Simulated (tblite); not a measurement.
# Run report: CH8BN2OSi, frequency calculation

The run: frequency calculation of CH8BN2OSi, multiplicity 2. Method and program: GFN2-xTB harmonic vibrations, gas phase (tblite 0.8.0).

It belongs to a series of runs on one base structure; here: H removed from Si.

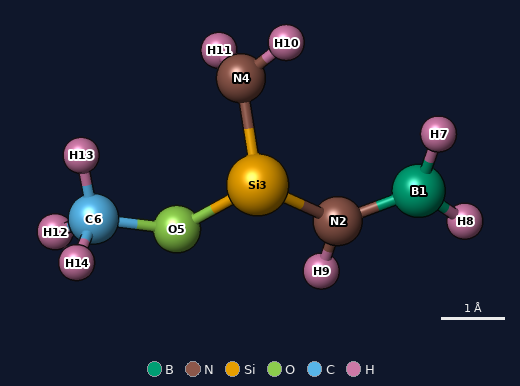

Figure 1. The structure (ball-and-stick view, seen at a tilt; atoms are numbered from 1 in the order of the input).

**Key numbers**

- outcome: converged
- total energy: −520.6872 eV
- zero-point energy: 65.2350 kcal/mol
- hardware: 1 CPU thread, shared host
- peak memory: 0.18 GiB

**The input**
```
{"job": {"kind": "ir", "xc": "GFN2-xTB", "basis": "xTB"}, "charge": 0, "multiplicity": 2}
B      2.797837    -0.049247    -0.125707
N      1.529408    -0.612965    -0.173476
Si     0.069305    -0.069221     0.615094
N     -0.306487     1.617766     0.548632
O     -1.050393    -0.898352    -0.247077
C     -2.431948    -0.805478    -0.114997
H      2.952281     0.911224     0.529819
H      3.676519    -0.522650    -0.741478
H      1.405222    -1.455427    -0.718167
H      0.311101     2.255947     1.024647
H     -0.546464     1.996261    -0.362592
H     -2.884861    -1.096912    -1.064007
H     -2.740234     0.210392     0.137667
H     -2.781962    -1.481811     0.669475
```

The first line tells a small driver script what to run in tblite; the rest is the geometry in Å.

Launched with:
```bash
OMP_NUM_THREADS=1 python <driver script> task.json out
```

**Output**
```
mode    cm-1     km/mol
  1      74.5      4.27
  2      82.4      0.05
  3     101.8      8.18
  4     125.4      2.81
  5     162.6      3.23
  6     185.3     28.39
  7     247.4      2.63
  8     300.1     11.95
  9     329.9      4.08
 10     348.7     37.95
 11     559.5    207.97
 12     698.6     38.15
 13     738.6     79.24
 14     748.6     94.35
 15     830.9    116.74
 16     855.0    130.95
 17     875.7     85.64
 18     941.4    141.82
 19    1134.9     50.65
 20    1141.2    128.14
 21    1151.5      2.27
 22    1156.6    115.76
 23    1211.4     13.94
 24    1372.7    312.94
 25    1417.9      0.86
 26    1481.4      3.30
 27    1490.2      6.65
 28    1495.6     34.33
 29    2598.1    179.62
 30    2621.5    216.01
 31    2946.0     46.23
 32    2973.4     36.95
 33    2984.3     36.05
 34    3336.7      9.78
 35    3419.6      1.01
 36    3493.4      1.57
```

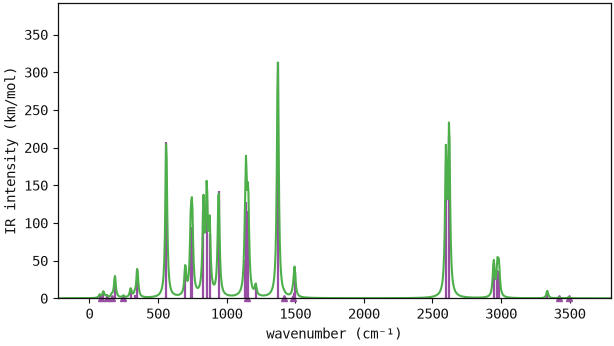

Figure 2. Harmonic infrared spectrum, unscaled: sticks (degenerate modes added up, dark ones marked on the axis) with a Lorentzian envelope of 16 cm⁻¹ full width, scaled to the tallest stick. 36 modes from 74 to 3493 cm⁻¹, none imaginary. The strongest line is at 1373 cm⁻¹ (313 km/mol).

Time and hardware: the GFN2-xTB harmonic vibrations run behind this (14 atoms in its input) took 0.35 s on one thread of Intel Xeon Platinum 8488C. The machine was shared with other jobs.
